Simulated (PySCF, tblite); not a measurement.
# C5H9BNP: geometry, infrared bands and NMR shifts

Wanted: the infrared bands and NMR shifts of C5H9BNP (`CCC1=C[P@@H+]1[BH2-]C#N`), by calculation.

Programs: tblite 0.8.0 and PySCF 2.14.0, with density-fitted response routines of our own. Each step states its level of theory. These are calculated values for one molecule in the gas phase, unless marked as measured. Atoms count from 0, in the outputs and in this text.

### Step 1. The starting structure

17 atoms, charge 0, multiplicity 1; geometry from: force field or distance geometry start.

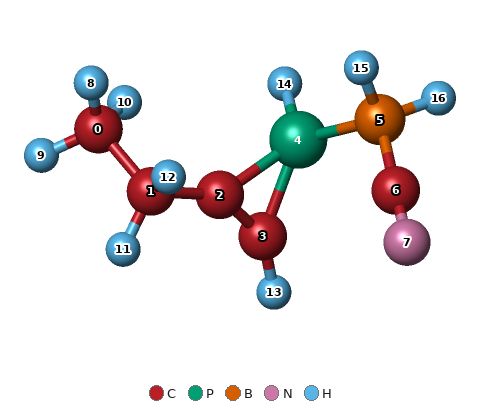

As it starts; carbon red, phosphorus teal, boron orange, nitrogen pink, hydrogen blue, atoms numbered.

### Step 2. Geometry optimisation with GFN2-xTB

Job settings and geometry (Å):

```
{"job": {"kind": "relax", "xc": "GFN2-xTB", "basis": "xTB"}, "charge": 0, "multiplicity": 1}
C     -2.426700     0.456500     0.590600
C     -1.295700    -0.372800     1.119000
C     -0.387500    -0.650800    -0.036000
C      0.181200    -1.555400    -0.847000
P      0.618200     0.107500    -1.297500
B      2.228600     0.844900    -0.690100
C      2.873700    -0.034200     0.415200
N      3.345400    -0.672900     1.246300
H     -2.449800     1.430300     1.095300
H     -3.387000    -0.096800     0.724400
H     -2.286000     0.645200    -0.495900
H     -1.642300    -1.349800     1.503200
H     -0.768000     0.181900     1.927200
H      0.348000    -2.619400    -1.111200
H      0.023500     0.723300    -2.410900
H      2.005400     1.898900    -0.169300
H      3.011700     1.075600    -1.573200
```

Run with:

```console
$ OMP_NUM_THREADS=1 python probes_run.py task.json out
```

This one command runs all jobs of the session in turn.

The log of the run:

```text
step      E/eV     max force
  0    -593.70369    1.598
  1    -593.86231    1.263
  2    -593.95689    0.915
  3    -594.01211    1.533
  4    -594.04071    2.133
  5    -594.09552    0.585
  6    -594.11733    0.459
  7    -594.14559    0.517
  8    -594.15819    0.394
  9    -594.17522    0.257
 10    -594.18626    0.254
 11    -594.19328    0.188
 12    -594.19657    0.138
 13    -594.19930    0.133
 14    -594.20187    0.130
 15    -594.20372    0.095
 16    -594.20471    0.082
 17    -594.20532    0.063
 18    -594.20593    0.083
 19    -594.20658    0.075
 20    -594.20716    0.063
 21    -594.20765    0.060
 22    -594.20815    0.073
 23    -594.20879    0.095
 24    -594.20963    0.088
 25    -594.21057    0.084
 26    -594.21143    0.091
 27    -594.21209    0.071
 28    -594.21264    0.056
 29    -594.21324    0.077
 30    -594.21400    0.082
 31    -594.21487    0.080
 32    -594.21565    0.061
 33    -594.21628    0.060
 34    -594.21688    0.058
 35    -594.21769    0.108
 36    -594.21880    0.154
 37    -594.21999    0.147
 38    -594.22088    0.090
 39    -594.22142    0.049
 40    -594.22186    0.054
 41    -594.22237    0.165
 42    -594.22291    0.069
 43    -594.22344    0.072
 44    -594.22399    0.054
 45    -594.22446    0.061
 46    -594.22496    0.071
 47    -594.22538    0.048
 48    -594.22573    0.043
 49    -594.22604    0.040
 50    -594.22633    0.050
 51    -594.22660    0.039
 52    -594.22690    0.043
 53    -594.22726    0.042
 54    -594.22769    0.059
 55    -594.22818    0.058
 56    -594.22877    0.079
 57    -594.22956    0.084
 58    -594.23060    0.073
 59    -594.23163    0.084
 60    -594.23246    0.118
 61    -594.23345    0.091
 62    -594.23466    0.087
 63    -594.23601    0.114
 64    -594.23825    0.135
 65    -594.24179    0.212
 66    -594.24718    0.432
 67    -594.24016    0.857
 68    -594.26086    0.186
 69    -594.26780    0.249
 70    -594.26253    0.791
 71    -594.27998    0.204
 72    -594.28469    0.190
 73    -594.28629    0.756
 74    -594.30141    0.250
 75    -594.30724    0.219
 76    -594.31501    0.411
 77    -594.31972    0.230
 78    -594.32229    0.114
 79    -594.32780    0.240
 80    -594.33060    0.205
 81    -594.33323    0.199
 82    -594.33876    0.148
 83    -594.34066    0.120
 84    -594.34257    0.106
 85    -594.34500    0.129
 86    -594.34639    0.122
 87    -594.34782    0.120
 88    -594.34889    0.134
 89    -594.35002    0.081
 90    -594.35112    0.079
 91    -594.35225    0.130
 92    -594.35304    0.148
 93    -594.35381    0.134
 94    -594.35438    0.069
 95    -594.35471    0.028
 96    -594.35487    0.029
 97    -594.35503    0.053
 98    -594.35524    0.052
 99    -594.35544    0.052
100    -594.35559    0.039
101    -594.35571    0.032
102    -594.35586    0.031
103    -594.35602    0.023
104    -594.35614    0.019
105    -594.35618    0.016
106    -594.35621    0.017
107    -594.35624    0.015
108    -594.35630    0.017
109    -594.35637    0.016
110    -594.35643    0.028
111    -594.35650    0.046
112    -594.35663    0.062
113    -594.35686    0.078
114    -594.35720    0.074
115    -594.35752    0.052
116    -594.35773    0.040
117    -594.35790    0.034
118    -594.35807    0.039
119    -594.35826    0.042
120    -594.35841    0.035
121    -594.35851    0.045
122    -594.35859    0.038
123    -594.35866    0.035
124    -594.35875    0.028
125    -594.35887    0.027
126    -594.35898    0.037
127    -594.35908    0.030
128    -594.35914    0.021
129    -594.35918    0.019
130    -594.35922    0.016
131    -594.35925    0.018
132    -594.35928    0.013
133    -594.35930    0.013
134    -594.35932    0.023
135    -594.35936    0.026
136    -594.35940    0.026
137    -594.35947    0.021
138    -594.35954    0.018
139    -594.35963    0.021
140    -594.35974    0.023
141    -594.35986    0.034
142    -594.36002    0.037
143    -594.36019    0.027
144    -594.36030    0.025
145    -594.36036    0.018
146    -594.36040    0.018
147    -594.36045    0.018
148    -594.36049    0.014
149    -594.36053    0.013
150    -594.36055    0.014
151    -594.36057    0.013
152    -594.36060    0.013
153    -594.36063    0.013
154    -594.36068    0.016
155    -594.36076    0.018
156    -594.36085    0.022
157    -594.36096    0.024
158    -594.36109    0.023
159    -594.36121    0.024
160    -594.36135    0.023
161    -594.36151    0.023
162    -594.36167    0.036
163    -594.36186    0.040
164    -594.36204    0.033
165    -594.36211    0.048
166    -594.36225    0.020
167    -594.36229    0.019
168    -594.36233    0.011
169    -594.36234    0.011
170    -594.36236    0.013
171    -594.36237    0.004
```

The steps of the relaxation: (not every step is listed)

```
step  energy from step 0 (eV)  largest force (eV/Å)
   0                   0.0000                1.5978
   1                  -0.1586                1.2630
   2                  -0.2532                0.9150
   3                  -0.3084                1.5334
   4                  -0.3370                2.1333
   5                  -0.3918                0.5854
   6                  -0.4136                0.4592
   7                  -0.4419                0.5167
   8                  -0.4545                0.3939
  23                  -0.5051                0.0952
  38                  -0.5172                0.0901
  53                  -0.5236                0.0420
  68                  -0.5572                0.1859
  83                  -0.6370                0.1196
  98                  -0.6515                0.0515
 113                  -0.6532                0.0780
 128                  -0.6554                0.0208
 143                  -0.6565                0.0271
 158                  -0.6574                0.0232
 166                  -0.6586                0.0201
 167                  -0.6586                0.0188
 168                  -0.6586                0.0108
 169                  -0.6586                0.0110
 170                  -0.6587                0.0128
 171                  -0.6587                0.0041
```

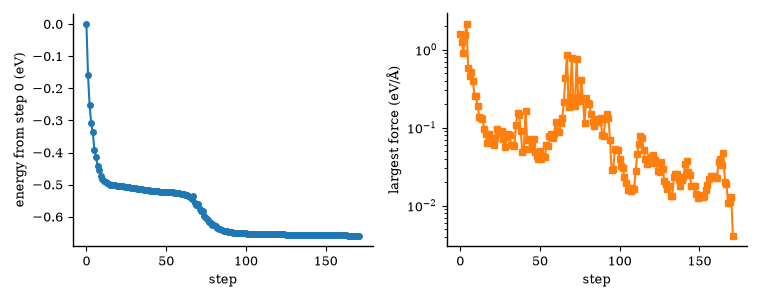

Energy and largest force along the relaxation.

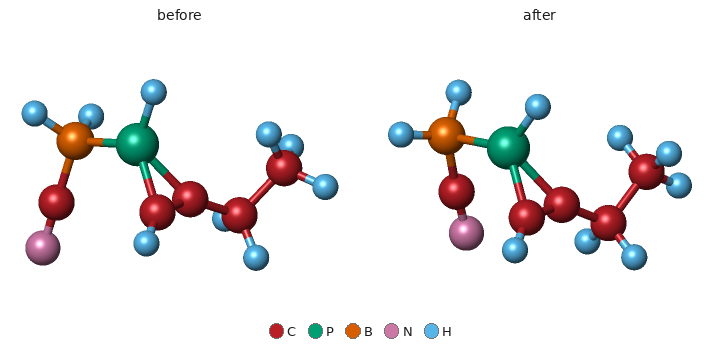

Before and after, at one scale.

Distances of close pairs at the start and the end, largest changes first:

```
  bond  before (Å)  after (Å)  change (Å)
 P4–B5       1.872      1.965      +0.093
C3–H13       1.109      1.067      -0.041
 C2–P4       1.783      1.815      +0.033
 C3–P4       1.777      1.810      +0.033
 C0–H9       1.116      1.088      -0.028
 C1–C2       1.495      1.467      -0.028
 C0–C1       1.499      1.526      +0.028
C0–H10       1.112      1.089      -0.023
```

The end geometry stands in the next job.

### Step 3. Vibrational analysis with GFN2-xTB

Job settings and geometry (Å):

```
{"job": {"kind": "ir", "xc": "GFN2-xTB", "basis": "xTB"}, "charge": 0, "multiplicity": 1}
C     -2.119686     0.615782     0.800496
C     -1.224405    -0.605589     0.991810
C     -0.383685    -0.846147    -0.186667
C      0.247704    -1.706514    -0.963826
P      0.644621    -0.000829    -1.421054
B      2.256405     0.960964    -0.838452
C      2.304143     0.432933     0.616510
N      2.283336     0.030498     1.693089
H     -2.682301     0.819361     1.707564
H     -2.822497     0.452693    -0.014278
H     -1.511825     1.488218     0.566230
H     -1.819481    -1.497153     1.207304
H     -0.548602    -0.432956     1.836235
H      0.453355    -2.740499    -1.131394
H     -0.253862     0.308618    -2.462498
H      1.997447     2.119018    -0.903452
H      3.172334     0.613629    -1.507528
```

The log of the run:

```text
mode    cm-1     km/mol
  1      29.7      2.59
  2      43.6      0.26
  3      69.1      3.81
  4      93.3      3.79
  5     143.1      1.74
  6     175.5      3.29
  7     197.2      2.05
  8     309.9      6.76
  9     315.6      3.91
 10     383.2      0.68
 11     457.9      8.22
 12     498.6      3.90
 13     598.7      1.23
 14     606.5      3.17
 15     670.0     23.81
 16     718.6      2.74
 17     776.0     31.20
 18     809.7      9.32
 19     820.1     35.35
 20     867.7     26.78
 21     891.3     43.15
 22     916.3     27.87
 23     946.9     26.58
 24     974.8     97.34
 25    1056.3      0.16
 26    1084.8      2.20
 27    1106.0     13.85
 28    1163.5     21.53
 29    1219.0      2.81
 30    1296.5      1.85
 31    1408.9      3.76
 32    1433.6      4.48
 33    1492.2      4.26
 34    1496.5      4.56
 35    1749.3     30.72
 36    2131.1    360.28
 37    2342.9    113.96
 38    2470.8    112.45
 39    2489.7    123.01
 40    2943.4      4.64
 41    2962.5     20.74
 42    3026.6     29.55
 43    3033.1     23.04
 44    3052.0     24.30
 45    3160.1      2.12
```

The strongest bands and the atoms that carry them (share of the mass-weighted mode):

```
cm⁻¹  km/mol                                 atoms
 776    31.2   P4 39 %, C3 24 %, H13 15 %, C2 12 %
 820    35.4  B5 35 %, N7 19 %, H16 17 %, H15 14 %
 891    43.1          H14 40 %, H16 23 %, H15 19 %
 975    97.3           B5 33 %, H16 33 %, H15 28 %
2131   360.3                              H14 96 %
2343   114.0                      C6 58 %, N7 42 %
2471   112.5                              H15 93 %
2490   123.0                              H16 93 %
```

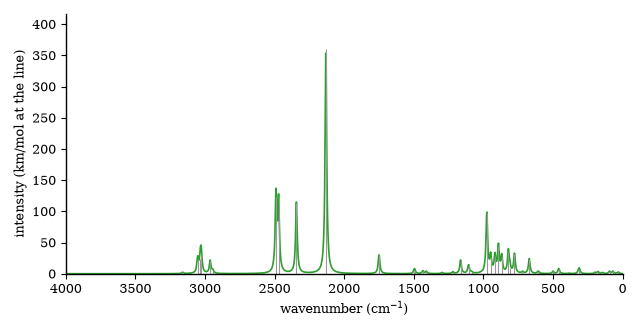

The infrared spectrum from these modes, unscaled. Lines are broadened to a width of 14 cm⁻¹ (Lorentzian).

### Step 4. Shielding tensors: PBE0/pcSseg-1

The job, as its differences from that of step 3:

```diff
@@ -1,2 +1,2 @@
-{"job": {"kind": "ir", "xc": "GFN2-xTB", "basis": "xTB"}, "charge": 0, "multiplicity": 1}
+{"job": {"kind": "nmr", "xc": "PBE0", "basis": "pcSseg-1"}, "charge": 0, "multiplicity": 1}
 C     -2.119686     0.615782     0.800496
```

With the program's defaults for keys left out, this is: GIAO PBE0/pcSseg-1 NMR shielding, non-relativistic, gas phase.

The log of the run:

```text
coarse grid: 14784 points
cycle   1  E = -616.1966136840  dE =  1.045e+00  |g| = 4.789e-01  |ddm| = 3.777e+00
cycle   2  E = -616.1455347790  dE =  5.108e-02  |g| = 6.943e-01  |ddm| = 1.251e+00
cycle   3  E = -616.2536416045  dE = -1.081e-01  |g| = 2.093e-01  |ddm| = 7.120e-01
cycle   4  E = -616.2638020976  dE = -1.016e-02  |g| = 4.212e-02  |ddm| = 1.822e-01
cycle   5  E = -616.2641768860  dE = -3.748e-04  |g| = 1.313e-02  |ddm| = 4.876e-02
cycle   6  E = -616.2642246292  dE = -4.774e-05  |g| = 4.732e-03  |ddm| = 2.231e-02
cycle   7  E = -616.2642298587  dE = -5.230e-06  |g| = 1.446e-03  |ddm| = 5.585e-03
final grid: 138520 points
cycle   8  E = -616.3112196036  dE = -3.674e-05  |g| = 8.397e-03  |ddm| = 3.248e-02
cycle   9  E = -616.3112092694  dE =  1.033e-05  |g| = 1.046e-02  |ddm| = 1.897e-02
cycle  10  E = -616.3112374713  dE = -2.820e-05  |g| = 2.045e-03  |ddm| = 1.216e-02
cycle  11  E = -616.3112384643  dE = -9.930e-07  |g| = 5.471e-04  |ddm| = 1.918e-03
cycle  12  E = -616.3112385243  dE = -6.000e-08  |g| = 1.667e-04  |ddm| = 5.426e-04
cycle  13  E = -616.3112385310  dE = -6.713e-09  |g| = 3.865e-05  |ddm| = 2.231e-04
cycle  14  E = -616.3112385313  dE = -3.158e-10  |g| = 1.927e-05  |ddm| = 6.466e-05
converged SCF energy = -616.3112385313

GIAO shielding tensors (ppm)
atom      isotropic    diamagn.    paramagn.     s11        s22        s33       span
  0 C      172.294     248.721     -76.427    159.410    171.913    185.559     26.149
  1 C      164.015     247.906     -83.891    149.742    168.622    173.681     23.939
  2 C       35.907     267.515    -231.608   -109.091     60.685    156.127    265.218
  3 C       74.300     261.843    -187.542    -61.854    109.950    174.805    236.659
  4 P      538.522     968.835    -430.313    305.511    385.088    924.969    619.458
  5 B      144.243     190.537     -46.293    131.846    140.902    159.982     28.136
  6 C       54.159     263.644    -209.485    -66.598    -59.472    288.546    355.144
  7 N      -72.041     339.504    -411.545   -261.632   -231.798    277.307    538.939
  8 H       30.111      28.728       1.382     25.556     27.232     37.544     11.987
  9 H       30.568      30.465       0.103     26.721     28.141     36.842     10.121
 10 H       29.963      32.208      -2.245     25.210     29.433     35.247     10.037
 11 H       28.667      30.073      -1.406     23.209     28.234     34.558     11.349
 12 H       28.121      31.942      -3.821     23.440     26.767     34.156     10.717
 13 H       24.163      34.523     -10.361     20.880     23.504     28.104      7.224
 14 H       27.812      30.367      -2.555     20.495     23.570     39.370     18.875
 15 H       29.666      28.586       1.080     27.238     28.152     33.608      6.370
 16 H       29.751      27.879       1.872     26.400     28.735     34.120      7.720
```

Wall time 38 s (1 thread of Intel Xeon Platinum 8488C, shared host); peak memory 0.89 GiB.

The references, computed at this level on geometries of the same kind, shield at (ppm): 1H TMS 31.72, 13C TMS 186.9, 15N NH3 267.7, 31P H3PO4 318.4, 11B BF3·OEt2 100.1. Their shielding less the atom's gives the shift. The references are single molecules in the gas phase, so shifts against H2O, NH3, PH3, H3PO4 or CFCl3 are not on the usual liquid scales and can be off by tens of ppm. Atoms listed in one row are averaged.

```
      atoms                                                      environment  σ (ppm)  δ (ppm)  δ scaled to CDCl3
         C2                                  fully substituted alkene carbon     35.9    151.0              145.5
         C6                                                   nitrile carbon     54.2    132.8              127.7
         C3                                                        alkene CH     74.3    112.6              108.0
         C1                                                  allylic sp3 CH2    164.0     22.9               20.4
         C0                                                    methyl carbon    172.3     14.6               12.4
        H13                                         hydrogen on an alkene CH    24.16     7.55               7.23
        H14  hydrogen on a phosphorus bonded to 2 C, B, in a 3-membered ring    27.81     3.91                  –
        H12                                   hydrogen on an allylic sp3 CH2    28.12     3.60               3.50
        H11                                   hydrogen on an allylic sp3 CH2    28.67     3.05               2.98
        H15                               hydrogen on a boron bonded to C, P    29.67     2.05                  –
        H16                               hydrogen on a boron bonded to C, P    29.75     1.97                  –
H8, H9, H10                                      hydrogen on a methyl carbon    30.21     1.50               1.52
         P4             phosphorus bonded to 2 C, B, H, in a 3-membered ring    538.5   -220.1                  –
         B5                                        boron bonded to C, P, 2 H    144.2    -44.2                  –
         N7                                                 nitrile nitrogen    -72.0    339.8                  –
```

The scaled column applies a straight-line fit of computed shieldings to shifts measured in CDCl3 (root-mean-square error 0.16 ppm for H, 1.9 ppm for C).

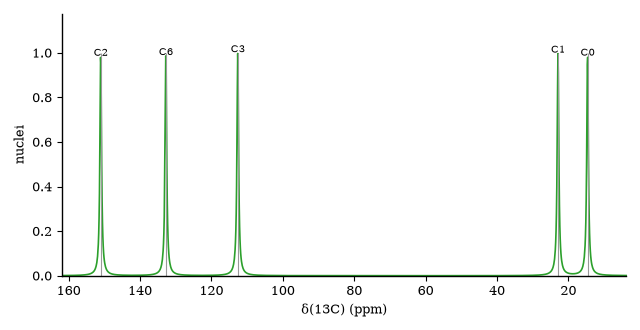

13C lines at the computed shifts, without couplings. Lines are broadened to a width of 0.55 ppm (Lorentzian).

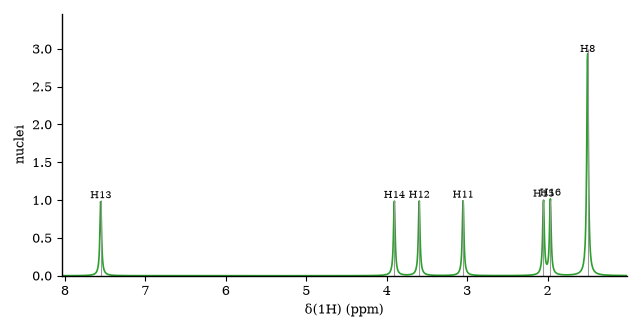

1H lines at the computed shifts, without couplings. Lines are broadened to a width of 0.02 ppm (Lorentzian).

The run also stored atomic charges by several schemes (e):

```
atoms  Mulliken    IAO  Hirshfeld  ESP fit
   C0     -0.29  -0.41      -0.11    -0.28
   C1     -0.17  -0.27      -0.05     0.05
   C2     -0.16  -0.08       0.02     0.06
   C3     -0.22  -0.32      -0.06    -0.41
   P4      0.30   0.77       0.31     0.36
   B5     -0.10  -0.51      -0.07    -0.17
   C6     -0.07   0.06       0.00     0.32
   N7     -0.29  -0.29      -0.26    -0.51
```

Hirshfeld charges:

C0 -0.11; C1 -0.05; C2 0.02; C3 -0.06; P4 0.31; B5 -0.07; C6 0.00; N7 -0.26; H8 0.05; H9 0.04; H10 0.04; H11 0.06; H12 0.06; H13 0.09; H14 0.02; H15 -0.06; H16 -0.06

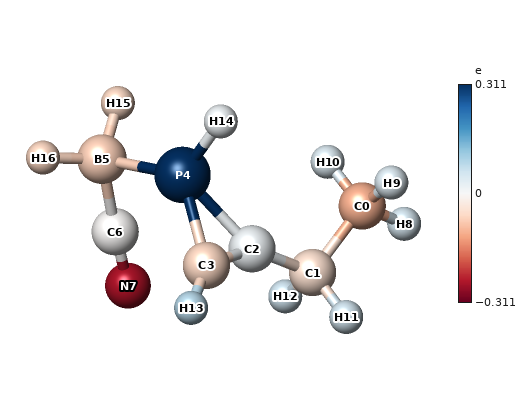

Hirshfeld charges, as colours on the atoms.

Mayer bond orders: C0–C1 1.05, C1–C2 0.99, C2–C3 1.62, C3–P4 0.98, P4–B5 0.68, B5–C6 0.86, C6–N7 2.92, P4–C2 0.94.

Ring of atoms C2, C3, P4: NICS(0) -26.1, NICS(1) -9.3, NICS(1)zz -18.1 ppm (means of both faces).

In rings of three or four atoms NICS is ruled by the nearby σ bonds, so it says little on aromaticity.

Orbitals, density, ELF and potential are computed afterwards from the orbital file.

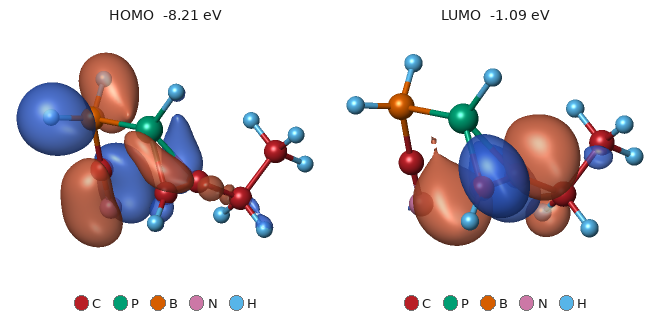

PBE0/pcSseg-1 orbitals near the gap, drawn at the value that encloses 70 % of each; the two colours are the two signs.

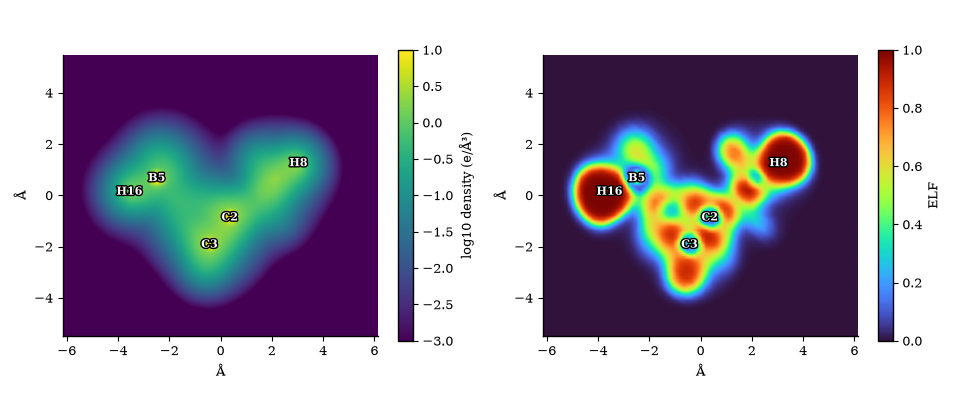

Density (left) and ELF (right) in a plane through or near 5 of the atoms.

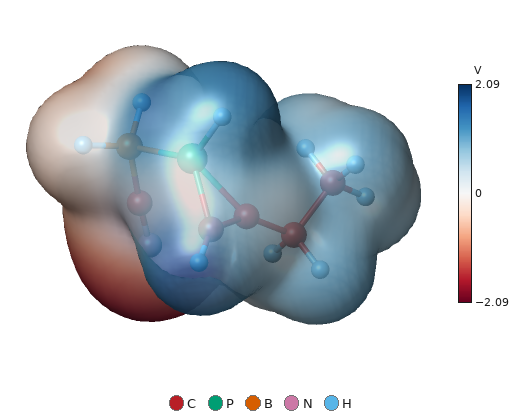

Electrostatic potential on the surface of density 0.002 e/bohr³; red is low, blue high. It runs from -2.09 V near N7 to 1.60 V near H13.

### Step 5. What came out

| quantity | value |
| --- | --- |
| strongest single infrared mode (GFN2-xTB) | 2131 cm⁻¹, 360 km/mol |
| zero-point energy (GFN2-xTB) | 77.8 kcal/mol |
| 13C shifts against TMS (PBE0/pcSseg-1) | 151.0, 132.8, 112.6, 22.9, 14.6 ppm |
| 1H shifts against TMS (PBE0/pcSseg-1, means over atoms taken as alike) | 7.55, 3.91, 3.60, 3.05, 2.05, 1.97, 1.50 ppm |
| 31P shifts against H3PO4 (PBE0/pcSseg-1) | -220.1 ppm |
| 11B shifts against BF3·OEt2 (PBE0/pcSseg-1) | -44.2 ppm |
| 15N shifts against NH3 (PBE0/pcSseg-1) | 339.8 ppm |
| surface potential, least and greatest | -2.09 V and 1.60 V |

Relaxing lowered the energy by 0.659 eV in 171 steps; the close pair that moved most is P4–B5, from 1.872 to 1.965 Å. All 45 modes are real, so the xTB geometry is a minimum. The strongest single mode, at 2131 cm⁻¹, moves mainly H14. Unscaled tight-binding wavenumbers are off by several per cent, some by more. Its intensities can rank the bands wrongly. The most deshielded hydrogen is H13 (hydrogen on an alkene CH), at 7.55 ppm: olefinic region. At PBE0/pcSseg-1: The largest span, 619 ppm, is at P4, where the paramagnetic term is -430 ppm. By nearest atom (PBE0/pcSseg-1), the HOMO sits on N7 27 %; H16 21 % and the LUMO on C2, C3 about 34 % each; H13 10 %.
